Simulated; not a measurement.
**Nudged elastic band, with input and output: ZrNH$_{5}$SOF$_{2}$ (part 2 of 2)**

Continued. System: ZrNH$_{5}$SOF$_{2}$. Method: RKS PBE0/def2-SVP. It belongs to a series of runs on one base structure; here: band between the two ends.

Geometry of the input (Å):
```
Zr -0.0948  -0.1176  0.2797
N  0.1979  -0.2080  2.2892
H  0.2230  -1.0506  2.8592
H  0.5280  0.5696  2.8580
F  1.6628  -0.0978  -0.4929
F  -0.6118  1.6582  -0.2893
O  -0.7523  -1.8246  -0.3569
H  -0.8020  -2.5134  -1.0204
S  -3.0572  0.1244  0.6946
H  -3.2488  -0.7851  1.6731
H  -3.0880  1.1671  1.5515
```

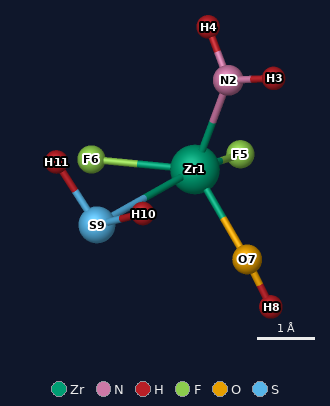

The starting structure (ball-and-stick view, seen at a tilt; atoms are numbered from 1 in the order of the input). Sticks mark near contacts.

## What the program printed, continued
```
NEB iter  37: max|band force component| = 4.052e-2 eV/Å  barrier→ = 0.1811 eV  barrier← = 1.3247 eV  CI = image 2  Δτ_max = 0.0250 Å  (128 SCF iters)
the calculation of the forces begins
reference -21153.11774212 eV, -777.3627389247 hartree; 33, 33 occupied and 97, 97 virtual orbitals, 1377 factors
1377 factors; integrals over basis functions are off by at most 9.8e-4 eV
mean field -21151.89563674 eV, -777.3178273806 hartree, gradient 7.6e-6 eV, S^2 0.000000; 1 other end points of the search recorded, 0 dependent functions left out
the calculation of the forces begins
reference -21151.89570219 eV, -777.3178297857 hartree; 33, 33 occupied and 97, 97 virtual orbitals, 1377 factors
NEB iter  38: max|band force component| = 2.982e-2 eV/Å  barrier→ = 0.1811 eV  barrier← = 1.3247 eV  CI = image 2  Δτ_max = 0.0000 Å  (282 SCF iters)
```

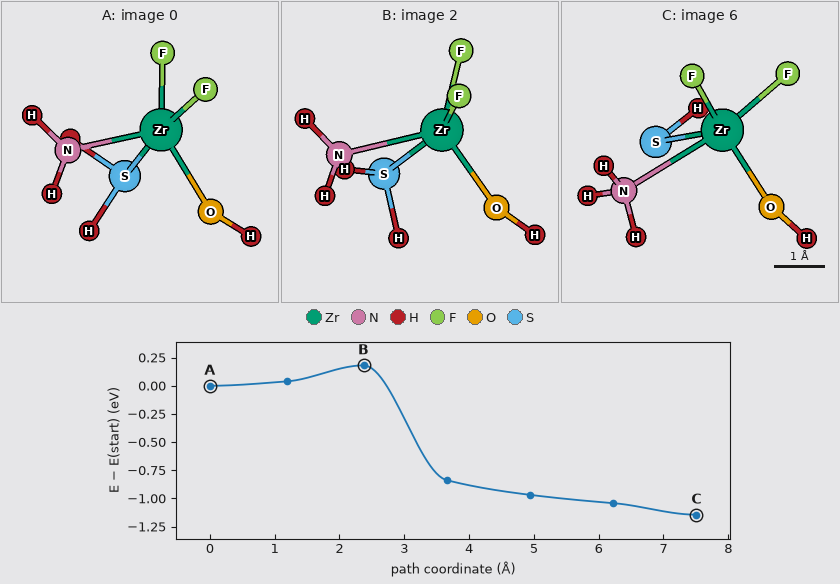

Images of the last band (counted from 0; ball-and-stick, seen at a tilt) above the energy along the path; the line is a cubic interpolation that uses the forces. The highest image is number 2, 0.181 eV above the start and 1.325 eV above the end (the climbing image); the end lies 1.144 eV below the start. The path is 7.51 Å long. The band converged in 38 iterations.

```
Total energy: -21151.89570219 eV, -777.3178297857 hartree
Atom 0 at    -0.250378    -0.056139     0.135160 Å, force    -0.000008    -0.000006    -0.000005 eV/Å
Atom 1 at    -0.211714     0.023186     2.277356 Å, force    -0.000002     0.000022     0.000018 eV/Å
Atom 2 at    -0.042106    -0.813192     2.837079 Å, force    -0.000027     0.000005     0.000013 eV/Å
Atom 3 at     0.224272     0.807226     2.765282 Å, force     0.000029    -0.000006    -0.000011 eV/Å
Atom 4 at     1.631842    -0.163136    -0.181557 Å, force     0.000023    -0.000005    -0.000004 eV/Å
Atom 5 at    -0.552455     1.594484    -0.777513 Å, force     0.000003    -0.000014     0.000022 eV/Å
Atom 6 at    -0.846345    -1.760208    -0.496211 Å, force    -0.000047     0.000013    -0.000082 eV/Å
Atom 7 at    -1.132302    -2.444451    -1.101857 Å, force     0.000031     0.000008     0.000048 eV/Å
Atom 8 at    -2.932016     0.396844     1.203539 Å, force    -0.000035    -0.000013    -0.000021 eV/Å
Atom 9 at    -3.221353    -0.918871     1.298132 Å, force     0.000002    -0.000017     0.000007 eV/Å
Atom 10 at    -1.710646     0.256456     2.086389 Å, force     0.000031     0.000012     0.000014 eV/Å
Dipole moment:    -0.108321    -0.626978     0.419329 e Å
this run last wrote the band of iteration 38 to [file]
```

## The last band as extended XYZ (Å, eV, eV/Å)
```
11
Properties=species:S:1:pos:R:3:forces:R:3 image=0 energy=-21152.07670
Zr   -0.0948   -0.1176    0.2797    0.0102   0.0143  -0.0001
N     0.1979   -0.2080    2.2892   -0.0072  -0.0070  -0.0133
H     0.2230   -1.0506    2.8592    0.0000  -0.0057   0.0016
H     0.5280    0.5696    2.8580    0.0044   0.0080   0.0074
F     1.6628   -0.0978   -0.4929   -0.0147  -0.0015   0.0061
F    -0.6118    1.6582   -0.2893    0.0042  -0.0136  -0.0015
O    -0.7523   -1.8246   -0.3569    0.0113   0.0070  -0.0113
H    -0.8020   -2.5134   -1.0204   -0.0089   0.0036   0.0101
S    -3.0572    0.1244    0.6946    0.0016  -0.0021   0.0004
H    -3.2488   -0.7851    1.6731   -0.0007   0.0021   0.0055
H    -3.0880    1.1671    1.5515   -0.0004  -0.0051  -0.0050
11
Properties=species:S:1:pos:R:3:forces:R:3 image=1 energy=-21152.03797
Zr   -0.0984   -0.0945    0.2189    0.0050  -0.0006   0.0034
N     0.0651   -0.0486    2.2533    0.0143  -0.0032  -0.0017
H     0.0166   -0.8437    2.8869    0.0052  -0.0028   0.0002
H     0.4544    0.7400    2.7681    0.0127  -0.0041  -0.0005
F     1.7090   -0.2125   -0.4090    0.0022  -0.0017  -0.0135
F    -0.5000    1.6441   -0.5090    0.0001   0.0032   0.0125
O    -0.8266   -1.7850   -0.3744    0.0005  -0.0027   0.0062
H    -0.9372   -2.4987   -1.0027    0.0047  -0.0001   0.0024
S    -3.0531    0.3287    0.8759   -0.0052  -0.0028  -0.0112
H    -3.2790   -0.9538    1.2318   -0.0020  -0.0017  -0.0002
H    -2.5940    0.6462    2.1063   -0.0376   0.0166   0.0023
11
Properties=species:S:1:pos:R:3:forces:R:3 image=2 energy=-21151.89564
Zr   -0.2504   -0.0561    0.1352    0.0000   0.0000   0.0000
N    -0.2117    0.0232    2.2774    0.0000   0.0000   0.0000
H    -0.0421   -0.8132    2.8371    0.0000   0.0000   0.0000
H     0.2243    0.8072    2.7653    0.0000   0.0000   0.0000
F     1.6318   -0.1631   -0.1816    0.0000   0.0000   0.0000
F    -0.5525    1.5945   -0.7775    0.0000   0.0000   0.0000
O    -0.8463   -1.7602   -0.4962    0.0000   0.0000  -0.0001
H    -1.1323   -2.4445   -1.1019    0.0000   0.0000   0.0000
S    -2.9320    0.3968    1.2035    0.0000   0.0000   0.0000
H    -3.2214   -0.9189    1.2981    0.0000   0.0000   0.0000
H    -1.7106    0.2565    2.0864    0.0000   0.0000   0.0000
11
Properties=species:S:1:pos:R:3:forces:R:3 image=3 energy=-21152.91390
Zr   -0.5727   -0.0347    0.0086   -0.0448   0.0044  -0.0168
N    -0.2887   -0.0184    2.3698   -0.0157  -0.0071   0.0150
H     0.0569   -0.8820    2.7912    0.0100  -0.0136  -0.0070
H     0.3581    0.7214    2.6498    0.0128  -0.0168  -0.0112
F     1.3511    0.0576    0.2549   -0.0365   0.0413   0.0688
F    -0.6338    1.3885   -1.2574   -0.0129  -0.0238  -0.0629
O    -0.8714   -1.8302   -0.5641    0.0052  -0.0056  -0.0130
H    -1.1323   -2.5529   -1.1352    0.0086  -0.0104  -0.0140
S    -2.9249    0.5624    0.8674   -0.0014   0.0190  -0.0515
H    -3.1694   -0.6918    1.3171    0.0087   0.0267  -0.0054
H    -1.2160    0.2022    2.7438    0.0660  -0.0142   0.0980
11
Properties=species:S:1:pos:R:3:forces:R:3 image=4 energy=-21153.04425
Zr   -0.6466    0.0646   -0.0270    0.0005   0.0165  -0.0003
N    -0.3269   -0.2262    2.3830   -0.0031  -0.0222   0.0019
H     0.0292   -1.1320    2.6903   -0.0024  -0.0221  -0.0122
H     0.3763    0.4675    2.6441   -0.0028  -0.0200  -0.0019
F     1.1364    0.7155    0.3549   -0.0221   0.0459   0.0034
F    -0.7320    0.9442   -1.7205   -0.0064  -0.0288  -0.0354
O    -0.7686   -1.8215   -0.3291    0.0072  -0.0185   0.0090
H    -0.8422   -2.6180   -0.8566    0.0220   0.0100   0.0184
S    -2.8867    0.8952    0.7793    0.0035   0.0214  -0.0073
H    -3.2087   -0.3470    1.2142    0.0016   0.0358   0.0135
H    -1.1736   -0.0201    2.9133    0.0021  -0.0180   0.0109
11
Properties=species:S:1:pos:R:3:forces:R:3 image=5 energy=-21153.11768
Zr   -0.6917    0.0933    0.0514    0.0013   0.0175   0.0023
N    -0.2222   -0.2902    2.4277   -0.0101  -0.0082  -0.0046
H     0.1368   -1.2273    2.6114    0.0135  -0.0040  -0.0070
H     0.4615    0.3765    2.7877    0.0058  -0.0106   0.0074
F     0.9559    1.0521    0.3202   -0.0102   0.0117  -0.0034
F    -0.9164    0.5196   -1.8023   -0.0084  -0.0241  -0.0156
O    -0.6828   -1.8283   -0.0705    0.0299  -0.0156   0.0397
H    -0.6231   -2.6243   -0.6008   -0.0112   0.0147  -0.0124
S    -2.8334    1.0047    0.9795   -0.0018   0.0015   0.0199
H    -3.5454    0.0256    0.3753   -0.0145   0.0209  -0.0355
H    -1.0822   -0.1795    2.9661    0.0056  -0.0038   0.0093
11
Properties=species:S:1:pos:R:3:forces:R:3 image=6 energy=-21153.22036
Zr   -0.7277   -0.0083    0.0607    0.0145  -0.0076   0.0159
N    -0.2639   -0.3257    2.4385    0.0026  -0.0022   0.0020
H    -0.0396   -1.3007    2.6394   -0.0026  -0.0006  -0.0045
H     0.5564    0.2320    2.6811    0.0012   0.0027  -0.0045
F     0.8177    1.1155    0.3103   -0.0039  -0.0022  -0.0004
F    -1.3025    0.5261   -1.6863   -0.0026   0.0015  -0.0086
O    -0.2940   -1.8691   -0.1327   -0.0050   0.0087   0.0012
H    -0.2894   -2.7502   -0.5059    0.0008  -0.0005  -0.0004
S    -2.9165    0.5206    1.1561   -0.0024  -0.0012   0.0018
H    -3.5663    0.8340    0.0141    0.0002   0.0002  -0.0008
H    -1.0174   -0.0519    3.0705   -0.0028   0.0013  -0.0017
```

## Results in brief

- outcome: converged
- highest image above the start: 0.181 eV
- highest image above the end: 1.325 eV
- hardware: 4 threads of Intel Xeon @ 2.50GHz (Skylake/Cascade Lake), 12 GiB of memory available, shared host
- wall time: 13 min (CPU time 46 min)
- peak memory: 0.41 GiB

## Notes

Whether the highest image is a saddle point, and of what order, was not checked.
